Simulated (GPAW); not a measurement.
# Screening of a field by H-GaAs-Cl chair monolayer

How does H-GaAs-Cl chair monolayer screen a perpendicular field?

Method: GPAW, PAW setups; layer in a repeated cell with vacuum, relaxation of atoms and in-plane cell, in the first sound run; inputs show where later runs differ, in GPAW 26.7.0.

## Step 1: The starting structure

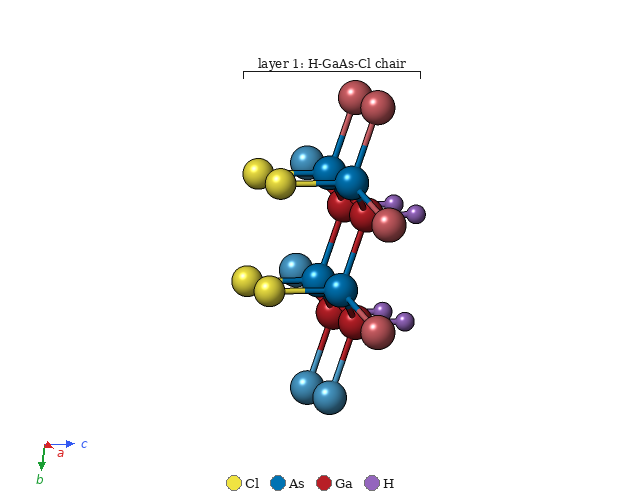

The cell as given, from the side, with the c axis across the page (chlorine yellow, arsenic blue, gallium red, hydrogen purple). 2×2×1 cells are drawn. Some periodic images of atoms are drawn too.

The cell holds 4 atoms: 1 Cl, 1 As, 1 Ga and 1 H. Cell: a = 3.977 Å, b = 3.977 Å, c = 20.543 Å, α = 90.0°, β = 90.0°, γ = 120.0°. Vacuum lies along c.

## Step 2: Relaxing the atoms

The atoms are relaxed first, since the surface dipole, and with it the work function, follows the positions of the outer layers.

Contents of run.py:

```python
import json
import numpy as np
from ase import Atoms
from ase.filters import FrechetCellFilter
from ase.optimize import BFGS
from gpaw import GPAW, PW

slab = Atoms(
    ['Cl', 'As', 'Ga', 'H'],
    positions=[
        [1.98825, 1.14792, 8.00000],
        [1.98825, 1.14792, 10.21000],
        [-0.00000, 2.29583, 11.01333],
        [-0.00000, 2.29583, 12.54333]],
    cell=[[3.9765, 0.0, 0.0], [-1.98825, 3.44375, 0.0], [0.0, 0.0, 20.5433]],
    pbc=[True, True, True])

slab.calc = GPAW(mode=PW(600), xc='PBE', kpts={'size': (9, 9, 1), 'gamma': True},
                 occupations={'name': 'fermi-dirac', 'width': 0.05}, nbands='200%',
                 convergence={'density': 1e-05}, maxiter=200,
                 symmetry={'tolerance': 1e-3}, txt='slab.txt')
result = {}
# The in-plane cell is free; stress needs a cell that repeats along all three vectors
path = []
opt = BFGS(FrechetCellFilter(slab, mask=[1, 1, 0, 0, 0, 1]), maxstep=0.2)
opt.attach(lambda: path.append((slab.get_potential_energy(), slab.positions.tolist(), slab.get_forces().tolist())))
result['relaxed'] = bool(opt.run(fmax=0.02, steps=45))
result['path'] = path
result['cell'] = slab.cell.tolist()
print('in-plane lattice', slab.cell.cellpar().round(4)[[0, 1, 5]])
energy = slab.get_potential_energy()
fermi = slab.calc.get_fermi_level()
v = slab.calc.get_electrostatic_potential().mean((0, 1)) - fermi
n = slab.calc.get_pseudo_density().mean((0, 1))
L = slab.cell[2, 2]
z = np.arange(len(v)) * L / len(v)
low, high = slab.positions[:, 2].min(), slab.positions[:, 2].max()
below, above = np.interp([low - 5.8, high + 5.8], z, v)
slopes = [np.interp(x, z, np.gradient(v, z)) for x in (low - 5.8, high + 5.8)]
eps = np.array([[slab.calc.get_eigenvalues(k, s) for k in range(len(slab.calc.get_ibz_k_points()))]
                for s in range(slab.calc.get_number_of_spins())]) - fermi
top, bottom = eps[eps < 0].max(), eps[eps > 0].min()
dipole = slab.get_dipole_moment()[2]
print(f'energy {energy:.4f} eV, Fermi level {fermi:.4f} eV, dipole {dipole:.5f} e A')
print(f'potential 5.8 A off the faces, from the Fermi level: lower {below:.4f} eV, upper {above:.4f} eV')
print(f'slope of the potential there: lower {slopes[0]:.5f}, upper {slopes[1]:.5f} eV/A')
print(f'nearest levels on the mesh: {top:.4f} and {bottom:.4f} eV')
print('magnetic moment', round(slab.get_magnetic_moment(), 3))
result.update(energy=energy, fermi=fermi, dipole=dipole, below=below, above=above, slopes=slopes, edges=[top, bottom],
              z=z.tolist(), v=v.tolist(), n=n.tolist(), positions=slab.positions.tolist(),
              forces=slab.get_forces(apply_constraint=False).tolist(), moments=slab.get_magnetic_moments().tolist())
json.dump(result, open('result.json', 'w'))
```

Started as:

```
$ OMP_NUM_THREADS=1 OPENBLAS_NUM_THREADS=1 python run.py
```

The program printed:

```text
Step          Energy          fmax
BFGS:    0      -13.366979        1.110985
BFGS:    1      -13.400311        0.617342
BFGS:    2      -13.429384        0.418540
BFGS:    3      -13.439208        0.358912
BFGS:    4      -13.457065        0.362222
BFGS:    5      -13.468429        0.348293
BFGS:    6      -13.473560        0.207656
BFGS:    7      -13.474987        0.130232
BFGS:    8      -13.476072        0.156896
BFGS:    9      -13.477839        0.184201
BFGS:   10      -13.479527        0.131435
BFGS:   11      -13.480283        0.044580
BFGS:   12      -13.480398        0.008820
in-plane lattice [  4.1263   4.1263 120.    ]
energy -13.4804 eV, Fermi level -3.0120 eV, dipole 0.06359 e A
potential 5.8 A off the faces, from the Fermi level: lower 5.3744 eV, upper 5.2077 eV
slope of the potential there: lower 0.03810, upper 0.03813 eV/A
nearest levels on the mesh: -0.6228 and 0.5823 eV
magnetic moment 0.0
```

Elapsed: 5.7 min, on 1 thread of Arm Neoverse V2, shared host; peak memory 0.4 GiB.

This step gave:

* dipole along the normal: 0.06359 e·Å
* levels nearest the Fermi level on the mesh: -0.6228, 0.5823 eV from the Fermi level

Table of electrostatic potential energy of an electron (without an applied field's), less the Fermi level, planar mean by z:

```
z (Å)  electrostatic potential energy of an electron (without an applied field's), less the Fermi level, planar mean (eV)
    0                                                                                                                5.29
    2                                                                                                                5.37
    4                                                                                                                5.44
    6                                                                                                                5.50
    8                                                                                                               -7.87
   10                                                                                                               -9.52
   12                                                                                                                2.35
   14                                                                                                                5.00
   16                                                                                                                5.12
   18                                                                                                                5.19
   20                                                                                                                5.27
```

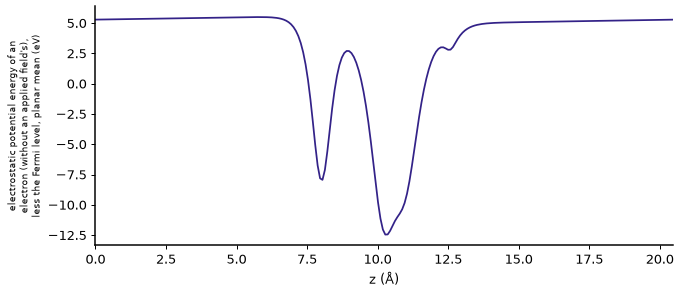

Electrostatic potential energy of an electron (without an applied field's), less the Fermi level, planar mean, plotted against z.

The pseudo valence density, planar mean oscillates, so the rows of the table below give means over windows of 2 Å about each position, cut where the curve ends. Its maxima inside the range that stand out by 2 % of the span (Å: e/Å³): 7.7: 0.319, 8.2: 0.321, 9.9: 0.210, 10.6: 0.302, 11.5: 0.143. Its minima: 8.0: 0.307, 9.1: 0.115, 10.1: 0.194, 11.1: 0.102.

Table of pseudo valence density, planar mean by z; means over each step:

```
z (Å)  pseudo valence density, planar mean (e/Å³)
    4                                      7.1e-6
    6                                     0.00859
    8                                       0.232
   10                                       0.195
   12                                      0.0998
   14                                     0.00680
   16                                      1.7e-5
```

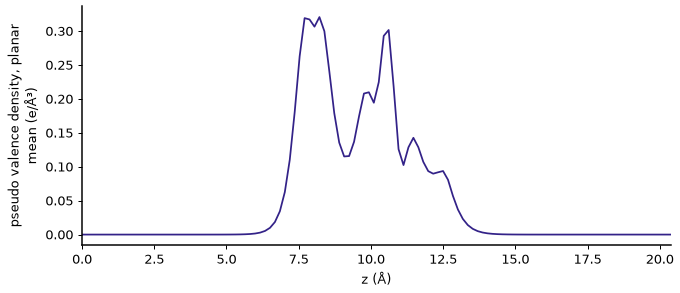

Pseudo valence density, planar mean against z.

The relaxation lowered the energy of the cell by 0.113 eV (energies extrapolated to zero smearing; the optimiser's log prints free energies). The largest force left on a free atom is 0.0088 eV/Å.

## Step 3: Plane waves, PBE

The work function is the vacuum plateau of the electrostatic potential less the Fermi level; a dipole layer lets the two faces have plateaus of their own.

This step: GPAW, PAW setups; slab in vacuum (GPAW 26.7.0).

run.py: that of step 2 with these lines changed.

```diff
@@ -3,4 +3,2 @@
 from ase import Atoms
-from ase.filters import FrechetCellFilter
-from ase.optimize import BFGS
 from gpaw import GPAW, PW
@@ -10,22 +8,15 @@
     positions=[
-        [1.98825, 1.14792, 8.00000],
-        [1.98825, 1.14792, 10.21000],
-        [-0.00000, 2.29583, 11.01333],
-        [-0.00000, 2.29583, 12.54333]],
-    cell=[[3.9765, 0.0, 0.0], [-1.98825, 3.44375, 0.0], [0.0, 0.0, 20.5433]],
-    pbc=[True, True, True])
+        [2.06317, 1.19117, 8.00000],
+        [2.06317, 1.19117, 10.19261],
+        [-0.00000, 2.38234, 10.96884],
+        [-0.00000, 2.38234, 12.57093]],
+    cell=[[4.12633, -0.0, 0.0], [-2.06317, 3.57351, 0.0], [0.0, 0.0, 20.5709]],
+    pbc=[True, True, False])
 
-slab.calc = GPAW(mode=PW(600), xc='PBE', kpts={'size': (9, 9, 1), 'gamma': True},
+slab.calc = GPAW(mode=PW(500), xc='PBE', kpts={'size': (9, 9, 1), 'gamma': True},
                  occupations={'name': 'fermi-dirac', 'width': 0.05}, nbands='200%',
                  convergence={'density': 1e-05}, maxiter=200,
+                 poissonsolver={'dipolelayer': 'xy'},
                  symmetry={'tolerance': 1e-3}, txt='slab.txt')
 result = {}
-# The in-plane cell is free; stress needs a cell that repeats along all three vectors
-path = []
-opt = BFGS(FrechetCellFilter(slab, mask=[1, 1, 0, 0, 0, 1]), maxstep=0.2)
-opt.attach(lambda: path.append((slab.get_potential_energy(), slab.positions.tolist(), slab.get_forces().tolist())))
-result['relaxed'] = bool(opt.run(fmax=0.02, steps=45))
-result['path'] = path
-result['cell'] = slab.cell.tolist()
-print('in-plane lattice', slab.cell.cellpar().round(4)[[0, 1, 5]])
 energy = slab.get_potential_energy()
```

The program printed:

```text
energy -13.4637 eV, Fermi level -3.0081 eV, dipole 0.04854 e A
potential 5.8 A off the faces, from the Fermi level: lower 5.5812 eV, upper 4.9821 eV
slope of the potential there: lower -0.00007, upper -0.00002 eV/A
nearest levels on the mesh: -0.6210 and 0.5805 eV
magnetic moment 0.0
```

Run time: 26 s. Hardware: 1 thread; peak memory 0.27 GiB.

Numbers from this step:

```yaml
dipole_along_the_normal: 0.04854 e·Å
levels_nearest_the_fermi_level_on_the_mesh: -0.6210, 0.5805 eV from the Fermi level
upper_work_function: 4.982 eV
lower_work_function: 5.581 eV
upper_ionisation_energy: 5.603 eV
```

The electrostatic potential energy of an electron (without an applied field's), less the Fermi level, planar mean by z:

```
z (Å)  electrostatic potential energy of an electron (without an applied field's), less the Fermi level, planar mean (eV)
    0                                                                                                                5.28
    2                                                                                                                5.58
    4                                                                                                                5.58
    6                                                                                                                5.56
    8                                                                                                               -7.99
   10                                                                                                               -9.69
   12                                                                                                                2.38
   14                                                                                                                4.94
   16                                                                                                                4.98
   18                                                                                                                4.98
   20                                                                                                                4.98
```

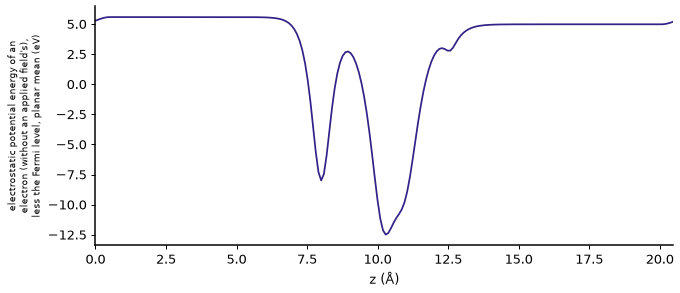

Electrostatic potential energy of an electron (without an applied field's), less the Fermi level, planar mean, plotted against z.

The pseudo valence density, planar mean oscillates, so the rows of the table below give means over windows of 1 Å about each position, cut where the curve ends. Its maxima inside the range that stand out by 2 % of the span (Å: e/Å³): 7.8: 0.323, 8.2: 0.320, 9.9: 0.211, 10.5: 0.304, 11.4: 0.142. Its minima: 8.0: 0.306, 9.1: 0.113, 10.1: 0.194, 11.0: 0.103.

The pseudo valence density, planar mean by z; means over each step:

```
z (Å)  pseudo valence density, planar mean (e/Å³)
    4                                      2.5e-6
    5                                      8.0e-5
    6                                     0.00289
    7                                      0.0886
    8                                       0.300
    9                                       0.154
   10                                       0.215
   11                                       0.173
   12                                       0.103
   13                                      0.0440
   14                                     0.00297
   15                                      1.4e-4
   16                                      7.0e-6
```

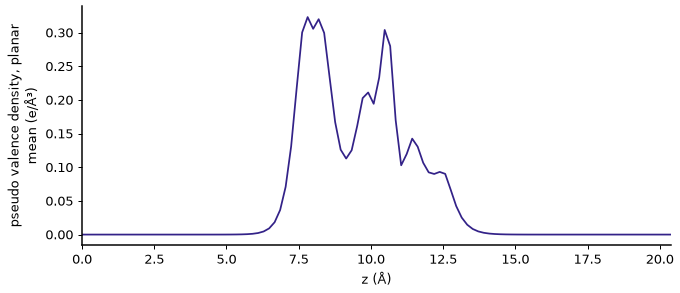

Pseudo valence density, planar mean against z.

The layer is gapped, so the Fermi level lies somewhere inside the gap, set by smearing and numerics, and these work functions are no property of the material; the band edges below the vacuum level are. The potential is flat to 7.0e-5 eV/Å where it is read, so the vacuum is wide enough.

## Step 4: Field on

A uniform field along the normal polarises the slab; the atoms stay fixed, so this is the electronic response alone.

run.py: that of step 3 with these lines changed.

```diff
@@ -4,2 +4,3 @@
 from gpaw import GPAW, PW
+from gpaw.external import ConstantElectricField
 
@@ -19,2 +20,3 @@
                  poissonsolver={'dipolelayer': 'xy'},
+                 external=ConstantElectricField(-0.2, [0, 0, 1]),
                  symmetry={'tolerance': 1e-3}, txt='slab.txt')
```

The program printed:

```text
energy -13.4619 eV, Fermi level -2.9747 eV, dipole -0.03099 e A
potential 5.8 A off the faces, from the Fermi level: lower 5.0461 eV, upper 5.4265 eV
slope of the potential there: lower -0.00007, upper -0.00002 eV/A
nearest levels on the mesh: -0.6106 and 0.5699 eV
magnetic moment 0.0
```

It took 72 s on 1 thread; peak memory 0.4 GiB.

This step gave:

* dipole along the normal: -0.03099 e·Å
* levels nearest the Fermi level on the mesh: -0.6106, 0.5699 eV from the Fermi level
* potential below the slab, the applied field's own ramp left out: 5.046 eV from the Fermi level
* potential above the slab, the applied field's own ramp left out: 5.427 eV from the Fermi level

Electrostatic potential energy of an electron (without an applied field's), less the Fermi level, planar mean against z:

```
z (Å)  electrostatic potential energy of an electron (without an applied field's), less the Fermi level, planar mean (eV)
    0                                                                                                                5.24
    2                                                                                                                5.05
    4                                                                                                                5.05
    6                                                                                                                5.02
    8                                                                                                               -8.37
   10                                                                                                               -9.75
   12                                                                                                                2.67
   14                                                                                                                5.38
   16                                                                                                                5.43
   18                                                                                                                5.43
   20                                                                                                                5.43
```

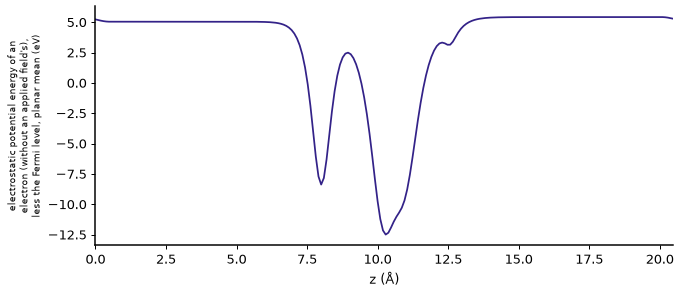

Electrostatic potential energy of an electron (without an applied field's), less the Fermi level, planar mean, plotted against z.

Force by atom:

```
atom  x (eV/Å)  y (eV/Å)  z (eV/Å)    size
 Cl1    0.0000    0.0000    0.0774  0.0774
 As2    0.0000    0.0000   -0.0655  0.0655
 Ga3    0.0000    0.0000   -0.0671  0.0671
  H4    0.0000    0.0000    0.0558  0.0558
```

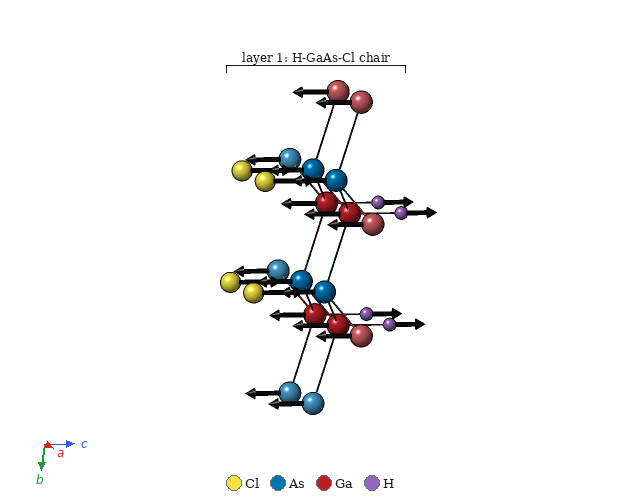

Force as arrows, the longest 0.0774 eV/Å. 2×2×1 cells are drawn. Some periodic images of atoms are drawn too.

The dipole is now -0.0310 e Å, against 0.049 in the run without a field.

## Step 5: Field on

run.py: that of step 4 with these lines changed.

```diff
@@ -20,3 +20,3 @@
                  poissonsolver={'dipolelayer': 'xy'},
-                 external=ConstantElectricField(-0.2, [0, 0, 1]),
+                 external=ConstantElectricField(-0.1, [0, 0, 1]),
                  symmetry={'tolerance': 1e-3}, txt='slab.txt')
```

The program printed:

```text
energy -13.4608 eV, Fermi level -2.9910 eV, dipole 0.00896 e A
potential 5.8 A off the faces, from the Fermi level: lower 5.3133 eV, upper 5.2035 eV
slope of the potential there: lower -0.00007, upper -0.00002 eV/A
nearest levels on the mesh: -0.6159 and 0.5753 eV
magnetic moment 0.0
```

Wall time 72 s (1 thread); peak memory 0.4 GiB.

Numbers from this step:

| Quantity | Value |
| --- | --- |
| dipole along the normal | 0.008960 e·Å |
| levels nearest the Fermi level on the mesh | -0.6159, 0.5753 eV from the Fermi level |
| potential below the slab, the applied field's own ramp left out | 5.313 eV from the Fermi level |
| potential above the slab, the applied field's own ramp left out | 5.204 eV from the Fermi level |

Table of electrostatic potential energy of an electron (without an applied field's), less the Fermi level, planar mean by z:

```
z (Å)  electrostatic potential energy of an electron (without an applied field's), less the Fermi level, planar mean (eV)
    0                                                                                                                5.26
    2                                                                                                                5.31
    4                                                                                                                5.31
    6                                                                                                                5.29
    8                                                                                                               -8.18
   10                                                                                                               -9.72
   12                                                                                                                2.52
   14                                                                                                                5.16
   16                                                                                                                5.20
   18                                                                                                                5.20
   20                                                                                                                5.20
```

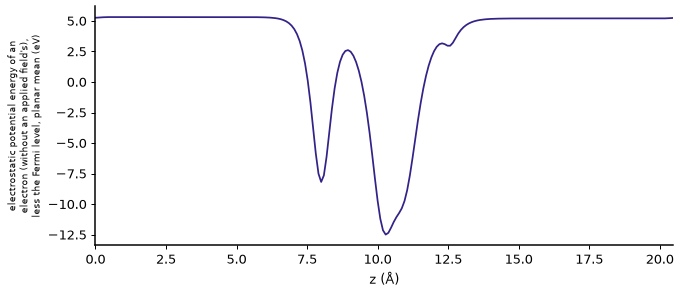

Electrostatic potential energy of an electron (without an applied field's), less the Fermi level, planar mean against z.

The dipole is now 0.00896 e Å, against 0.049 in the run without a field.

## Step 6: Field on

run.py: that of step 5 with these lines changed.

```diff
@@ -20,3 +20,3 @@
                  poissonsolver={'dipolelayer': 'xy'},
-                 external=ConstantElectricField(-0.1, [0, 0, 1]),
+                 external=ConstantElectricField(-0.05, [0, 0, 1]),
                  symmetry={'tolerance': 1e-3}, txt='slab.txt')
```

The program printed:

```text
energy -13.4618 eV, Fermi level -2.9994 eV, dipole 0.02890 e A
potential 5.8 A off the faces, from the Fermi level: lower 5.4471 eV, upper 5.0926 eV
slope of the potential there: lower -0.00007, upper -0.00002 eV/A
nearest levels on the mesh: -0.6185 and 0.5779 eV
magnetic moment 0.0
```

Elapsed: 78 s, on 1 thread; peak memory 0.4 GiB.

[end of part 1 of 2]

[Logs are printed without paths, hosts, clocks, repeated set-up lines and the standing remarks that a program may print on its own settings, such as how far it seeks lower states.]

[Hosts, paths, dates, database ids (printed as entryN), source tags and the programs' standing remarks are cut or masked in the printed files.]
